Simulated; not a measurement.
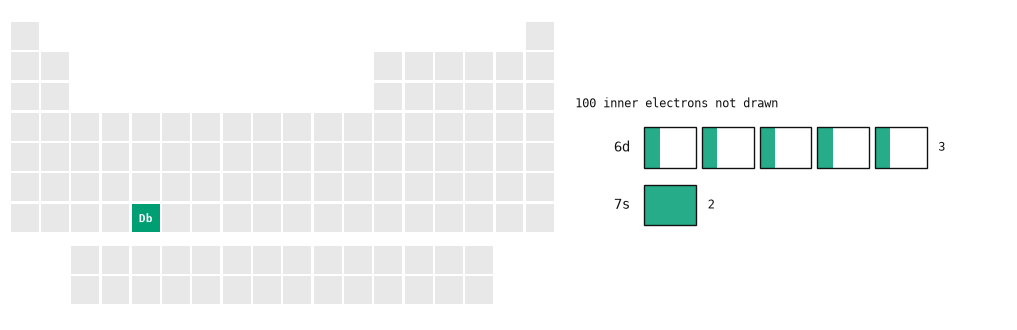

Left, the place of dubnium in the periodic table; right, the outer shells as the input fills them: a box for each of the 2l + 1 orbitals, shaded by the share of the shell that is filled, with the electron count at the right.

## Db: atomic calculation

- system: atomic dubnium (Db) in the configuration [Rn] 5f14 6d3 7s2 (high spin).
- method: scalar-relativistic Kohn-Sham, PBE, spin-polarised, spherical densities, finite nucleus (the in-house radial solver)

Input:
```
Z 105
configuration [Rn] 5f14 6d3 7s2
relativity scalar-relativistic
functional pbe,pbe
spin polarised
nucleus finite rms 5.9599 fm
c 137.035999084
threshold 0.01
max_iterations 69
```

Energies in input and log are in hartree, lengths in bohr (the nuclear radius in fm).

The run was one of a batch that the task file lists, launched with:
```bash
python <driver script> task.json out
```

Output:
```
1s      1   1.0000       -5939.73455005
2s      1   1.0000       -1172.26330934
2p      1   3.0000        -918.82784888
3s      1   1.0000        -308.11187034
3p      1   3.0000        -239.74486867
3d      1   5.0000        -192.31729826
4s      1   1.0000         -84.47458808
4p      1   3.0000         -62.27875789
4d      1   5.0000         -44.20142500
4f      1   7.0000         -26.52482748
5s      1   1.0000         -20.23075621
5p      1   3.0000         -13.00240277
5d      1   5.0000          -6.65235871
5f      1   7.0000          -0.85880312
6s      1   1.0000          -3.07833028
6p      1   3.0000          -1.36600793
6d      1   3.0000          -0.12708079
7s      1   1.0000          -0.25231181
1s      2   1.0000       -5939.73466106
2s      2   1.0000       -1172.26159706
2p      2   3.0000        -918.82632851
3s      2   1.0000        -308.11155116
3p      2   3.0000        -239.74454231
3d      2   5.0000        -192.31634502
4s      2   1.0000         -84.47338263
4p      2   3.0000         -62.27766797
4d      2   5.0000         -44.20009496
4f      2   7.0000         -26.52363177
5s      2   1.0000         -20.22777797
5p      2   3.0000         -13.00004266
5d      2   5.0000          -6.65016987
5f      2   7.0000          -0.84911202
6s      2   1.0000          -3.06000166
6p      2   3.0000          -1.32691063
6d      2   0.0000          -0.07193014
7s      2   1.0000          -0.20134585
Etot -39448.266599185576
Ekin 49650.093839348905
Encl -102847.10000833971
Eh 14352.097209499108
Exc -603.3576396938812
err 4.065271455400278e-05
it 11
```

Outcome:

```
                       quantity                                                                 value
                        outcome                                                             converged
                   total energy                                                   −39448.2666 hartree
                 kinetic energy                                                    49650.0938 hartree
        electron–nucleus energy                                                  −102847.1000 hartree
                 Hartree energy                                                    14352.0972 hartree
    exchange–correlation energy                                                   −603.357640 hartree
radius at density 0.001 e/bohr³                                                             4.88 bohr
                 SCF iterations                                                                    11
                       hardware  1 thread of Arm Neoverse V1, 23 GiB of memory available, shared host
```

What is odd here:

A numerical setting was moved from its usual value: convergence threshold tolx = 0.01. The program ran to the end, and its total energy equals that of the same run with the usual input (−39448.26660 hartree) within 10⁻⁵ hartree, so the oddity leaves no trace in it.

Of two timed runs behind this, the shorter took 0.33 s of wall time and the longer 0.42 s, on one thread of Arm Neoverse V1. The machines were shared, so the times are rough.
